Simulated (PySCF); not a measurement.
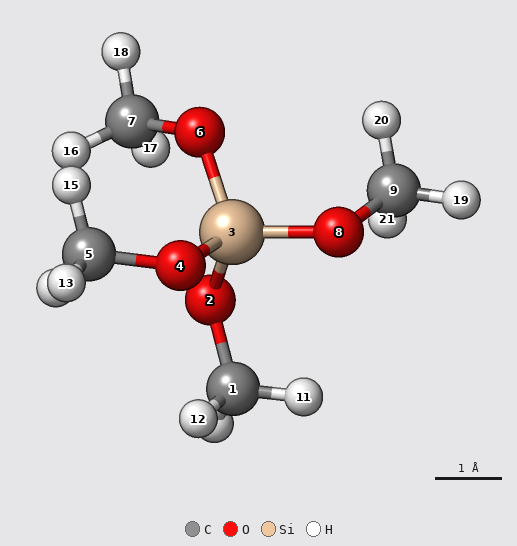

Fig. 1: The structure as given in the input (ball-and-stick view, seen at a tilt; atoms are numbered from 1 in the order of the input). Bond lengths as drawn: C–H 1.09 to 1.10 Å, C–O 1.42 Å and O–Si 1.66 Å.

Geometry relaxation of C$_{4}$H$_{12}$O$_{4}$Si

- system: C$_{4}$H$_{12}$O$_{4}$Si, SMILES CO[Si](OC)(OC)OC
- method: PBE0-D3(BJ)/def2-SVP geometry optimisation from a GFN2-xTB Hessian, gas phase (PySCF 2.14.0)

## The input
```
{"job": {"kind": "geom", "xc": "PBE0", "basis": "def2-SVP", "d3": "d3bj", "grid": 1, "maxiter": 40}, "charge": 0, "multiplicity": 1}
C     -1.672557     0.793237     1.684214
O     -0.468588     0.160280     1.281868
Si    -0.130726     0.088140    -0.344073
O     -1.348834    -0.732596    -1.115263
C     -1.431715    -2.136434    -0.946248
O      1.311678    -0.696049    -0.591209
C      1.771497    -1.613863     0.385111
O     -0.037409     1.630398    -0.947880
C      1.089194     2.421787    -0.615846
H     -1.728620     0.749383     2.776529
H     -1.687941     1.849309     1.391424
H     -2.551425     0.274979     1.283921
H     -2.317199    -2.491290    -1.483083
H     -1.549053    -2.408717     0.109071
H     -0.557911    -2.641853    -1.372926
H      1.081128    -2.457982     0.495239
H      1.931392    -1.122983     1.351980
H      2.734349    -2.011935     0.049613
H      0.950698     3.412806    -1.059558
H      2.010883     1.996822    -1.029252
H      1.184852     2.551258     0.468435
```

The first line tells a small driver script what to run in PySCF; the rest is the geometry in Å.

Machine: 1 CPU thread, shared host.

Run as:
```bash
OMP_NUM_THREADS=1 python <driver script> task.json out
```

## What the program printed
```
step      E/eV     max force
  0    -20384.25392   0.8382
  1    -20384.36961   0.3732
  2    -20384.39281   0.3435
  3    -20384.39625   0.1871
  4    -20384.40029   0.0907
  5    -20384.40270   0.0737
  6    -20384.40398   0.1533
  7    -20384.40495   0.1431
  8    -20384.40618   0.1163
  9    -20384.40806   0.1495
 10    -20384.40873   0.0625
 11    -20384.40971   0.0872
 12    -20384.41019   0.0937
 13    -20384.41070   0.0461
 14    -20384.41081   0.0944
 15    -20384.41147   0.0559
 16    -20384.41154   0.0438
 17    -20384.41160   0.0666
 18    -20384.41169   0.0698
 19    -20384.41181   0.0239
```

## Trajectory as extended XYZ (Å, eV, eV/Å), 5 of the 20 frames kept, from step=0 to step=19
```
21
Properties=species:S:1:pos:R:3:forces:R:3 step=0 energy=-20384.25392
C    -1.6726    0.7932    1.6842    0.5520  -0.3250   0.2580
O    -0.4686    0.1603    1.2819   -0.0410   0.0130  -0.2220
Si   -0.1307    0.0881   -0.3441   -0.1370   0.2780  -0.4690
O    -1.3488   -0.7326   -1.1153    0.2790   0.0830   0.1860
C    -1.4317   -2.1364   -0.9462   -0.2260   0.6410  -0.3130
O     1.3117   -0.6960   -0.5912   -0.3830   0.0730   0.7420
C     1.7715   -1.6139    0.3851    0.2730   0.2710  -0.5030
O    -0.0374    1.6304   -0.9479    0.1340  -0.5730   0.1160
C     1.0892    2.4218   -0.6158   -0.5090  -0.0480  -0.3420
H    -1.7286    0.7494    2.7765   -0.0040  -0.0110   0.2090
H    -1.6879    1.8493    1.3914   -0.0870   0.1800  -0.1870
H    -2.5514    0.2750    1.2839   -0.1910  -0.0030  -0.2010
H    -2.3172   -2.4913   -1.4831   -0.1650  -0.0620  -0.0910
H    -1.5491   -2.4087    0.1091    0.0580  -0.1260   0.2680
H    -0.5579   -2.6419   -1.3729    0.2240  -0.1330  -0.0090
H     1.0811   -2.4580    0.4952   -0.1160  -0.1680   0.1910
H     1.9314   -1.1230    1.3520   -0.1090  -0.0130   0.2320
H     2.7343   -2.0119    0.0496    0.1770  -0.0900  -0.0920
H     0.9507    3.4128   -1.0596   -0.0610   0.1830  -0.0780
H     2.0109    1.9968   -1.0293    0.2100  -0.1360   0.0460
H     1.1849    2.5513    0.4684    0.1210  -0.0360   0.2610
21
Properties=species:S:1:pos:R:3:forces:R:3 step=5 energy=-20384.40270
C    -1.6188    0.7414    1.7909    0.0330  -0.0130   0.0110
O    -0.4418    0.1676    1.2856    0.0010   0.0080  -0.0090
Si   -0.1044    0.0577   -0.3291    0.0170   0.0130  -0.0120
O    -1.3239   -0.6849   -1.1401   -0.0200  -0.0520   0.0120
C    -1.5467   -2.0685   -1.0924   -0.0280   0.0430  -0.0090
O     1.3182   -0.7588   -0.4231   -0.0190  -0.0020   0.0190
C     1.8600   -1.6249    0.5368    0.0630  -0.0090   0.0120
O     0.0267    1.5251   -1.0441    0.0340   0.0140   0.0200
C     1.0511    2.4369   -0.7459   -0.0050   0.0000  -0.0150
H    -1.6268    0.6298    2.8852    0.0030  -0.0040   0.0170
H    -1.6823    1.8179    1.5549   -0.0090   0.0060  -0.0100
H    -2.5202    0.2499    1.3863   -0.0170   0.0040  -0.0160
H    -2.4402   -2.3031   -1.6905    0.0030   0.0050   0.0020
H    -1.7253   -2.4269   -0.0617    0.0030   0.0010  -0.0030
H    -0.6963   -2.6332   -1.5119    0.0180  -0.0100  -0.0010
H     1.2595   -2.5476    0.6427    0.0350   0.0360   0.0180
H     1.9301   -1.1439    1.5285   -0.0290  -0.0490  -0.0450
H     2.8738   -1.9165    0.2154   -0.0670   0.0250   0.0180
H     0.8495    3.3767   -1.2818    0.0070  -0.0080   0.0010
H     2.0358    2.0554   -1.0688   -0.0210   0.0160   0.0240
H     1.1056    2.6645    0.3351   -0.0030  -0.0200  -0.0330
21
Properties=species:S:1:pos:R:3:forces:R:3 step=10 energy=-20384.40873
C    -1.5689    0.7703    1.8113    0.0230  -0.0010   0.0210
O    -0.3821    0.2393    1.2825   -0.0300   0.0210   0.0160
Si   -0.1005    0.0492   -0.3344    0.0300  -0.0120  -0.0130
O    -1.3644   -0.6887   -1.0766    0.0070   0.0590  -0.0010
C    -1.5606   -2.0740   -1.1103    0.0180  -0.0120   0.0020
O     1.2905   -0.8188   -0.4333   -0.0150   0.0170   0.0080
C     1.8480   -1.6421    0.5550    0.0020   0.0050  -0.0520
O     0.0556    1.4832   -1.1106   -0.0180  -0.0330   0.0060
C     1.0263    2.4335   -0.7648    0.0130   0.0390   0.0250
H    -1.5908    0.5815    2.8961   -0.0020   0.0030  -0.0230
H    -1.6351    1.8615    1.6516    0.0070  -0.0200  -0.0030
H    -2.4621    0.3059    1.3585   -0.0060   0.0050   0.0000
H    -2.4339   -2.2909   -1.7410   -0.0440  -0.0120  -0.0320
H    -1.7586   -2.4875   -0.1054    0.0020  -0.0270   0.0220
H    -0.6898   -2.6009   -1.5372    0.0110  -0.0110   0.0100
H     1.3291   -2.6141    0.6122   -0.0180  -0.0390   0.0060
H     1.8069   -1.1738    1.5500   -0.0180   0.0210   0.0560
H     2.8998   -1.8368    0.2999    0.0340  -0.0010  -0.0110
H     0.8283    3.3572   -1.3287    0.0090   0.0070   0.0010
H     2.0426    2.0836   -1.0172   -0.0090   0.0040   0.0110
H     1.0035    2.6772    0.3144    0.0060  -0.0160  -0.0480
21
Properties=species:S:1:pos:R:3:forces:R:3 step=14 energy=-20384.41081
C    -1.5324    0.8214    1.8389   -0.0440   0.0340   0.0340
O    -0.3555    0.2869    1.2945   -0.0030   0.0020  -0.0200
Si   -0.1026    0.0461   -0.3208    0.0210   0.0250   0.0190
O    -1.3849   -0.7010   -1.0211   -0.0070  -0.0420  -0.0060
C    -1.5350   -2.0907   -1.1263    0.0190  -0.0060   0.0110
O     1.2766   -0.8390   -0.4194    0.0250  -0.0130   0.0200
C     1.8200   -1.6843    0.5593    0.0020  -0.0060  -0.0270
O     0.0577    1.4578   -1.1375   -0.0200  -0.0340   0.0140
C     0.9918    2.4425   -0.7869    0.0330  -0.0070   0.0370
H    -1.5702    0.5792    2.9149   -0.0070   0.0240  -0.0890
H    -1.5661    1.9230    1.7334    0.0040  -0.0940   0.0080
H    -2.4345    0.4041    1.3541    0.0450   0.0300   0.0390
H    -2.3764   -2.3074   -1.8019    0.0060   0.0160  -0.0040
H    -1.7591   -2.5559   -0.1485    0.0050   0.0080  -0.0120
H    -0.6293   -2.5721   -1.5370   -0.0300   0.0150   0.0100
H     1.3479   -2.6836    0.5343    0.0180   0.0250   0.0050
H     1.6964   -1.2700    1.5734   -0.0160  -0.0040  -0.0020
H     2.8956   -1.8134    0.3598   -0.0270   0.0040   0.0010
H     0.7769    3.3538   -1.3633   -0.0050   0.0220  -0.0190
H     2.0237    2.1221   -1.0162   -0.0220   0.0030   0.0030
H     0.9431    2.6950    0.2884    0.0060  -0.0040  -0.0210
21
Properties=species:S:1:pos:R:3:forces:R:3 step=19 energy=-20384.41181
C    -1.5252    0.8343    1.8473   -0.0010   0.0040   0.0050
O    -0.3474    0.2938    1.3105    0.0020  -0.0010  -0.0040
Si   -0.0937    0.0477   -0.3032    0.0000  -0.0030   0.0020
O    -1.3753   -0.7091   -0.9945    0.0010  -0.0090  -0.0040
C    -1.5239   -2.0951   -1.1271    0.0200   0.0130   0.0010
O     1.2944   -0.8238   -0.4027   -0.0020  -0.0040   0.0040
C     1.8111   -1.7042    0.5584    0.0030  -0.0100   0.0040
O     0.0517    1.4552   -1.1274   -0.0050   0.0020   0.0000
C     0.9803    2.4528   -0.7987   -0.0080   0.0110   0.0070
H    -1.5702    0.5964    2.9212   -0.0010   0.0020  -0.0020
H    -1.5529    1.9330    1.7388    0.0000  -0.0040  -0.0020
H    -2.4260    0.4210    1.3614   -0.0010  -0.0020  -0.0010
H    -2.3575   -2.2970   -1.8158   -0.0150  -0.0030  -0.0130
H    -1.7585   -2.5775   -0.1612   -0.0020  -0.0080   0.0120
H    -0.6158   -2.5699   -1.5382   -0.0030   0.0050   0.0020
H     1.3518   -2.7060    0.4742    0.0130   0.0170   0.0020
H     1.6445   -1.3342    1.5839    0.0010  -0.0070  -0.0120
H     2.8943   -1.8149    0.3933   -0.0160   0.0070   0.0070
H     0.7536    3.3525   -1.3906    0.0060  -0.0040   0.0070
H     2.0120    2.1363   -1.0298    0.0050   0.0000   0.0000
H     0.9365    2.7233    0.2722    0.0030  -0.0050  -0.0160
```

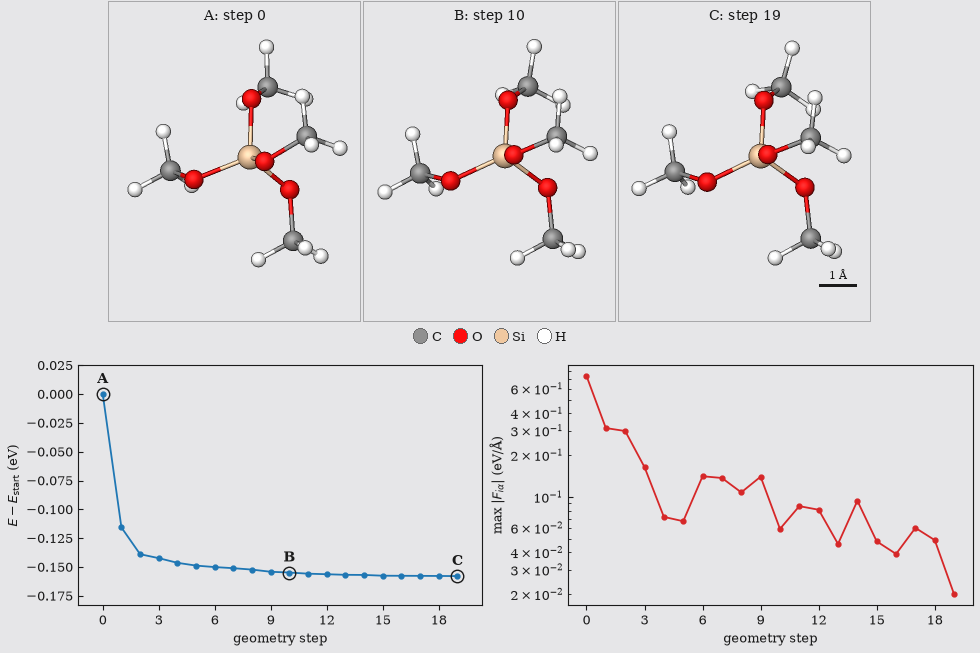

Fig. 2: Frames of the relaxation (ball-and-stick view, seen at a tilt) above the curves, on which the letters mark them (steps are counted from 0).

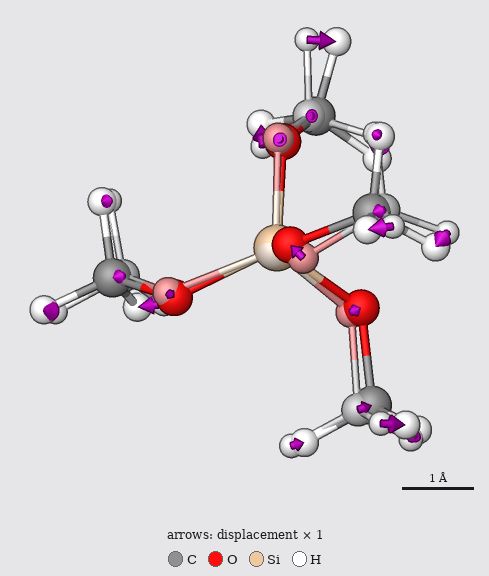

Fig. 3: Start (faint) and end (solid) with the displacements as pink arrows, at true length (ball-and-stick view, seen at a tilt). The two geometries are laid on each other by the best rigid fit. Over 19 geometry steps the energy falls by 0.158 eV. Largest force component: 0.74 eV/Å at the start, 0.02 eV/Å at the end. The largest moves after the best rigid fit, 0.43 Å, are those of H17 and H18. Largest moves by element: H 0.43 Å, O 0.27 Å, C 0.22 Å, Si 0.07 Å. Among the contacts that change: Si3–O4 1.659 → 1.641 Å, C1–O2 1.418 → 1.403 Å, O2–Si3 1.662 → 1.652 Å, C7–H16 1.096 → 1.105 Å. Among the angles that change: Si3–O6–C7 119.0° → 127.1°, Si3–O4–C5 118.5° → 125.4°, C1–O2–Si3 118.0° → 124.1°. (Atoms are counted from 1 in the order of the input.)

## Summary

- outcome: converged
- total energy: −749.113323 hartree
- wall time: 7 min
- peak memory: 0.83 GiB

Hardware: one thread of Arm Neoverse V2. The machine was shared with other jobs.
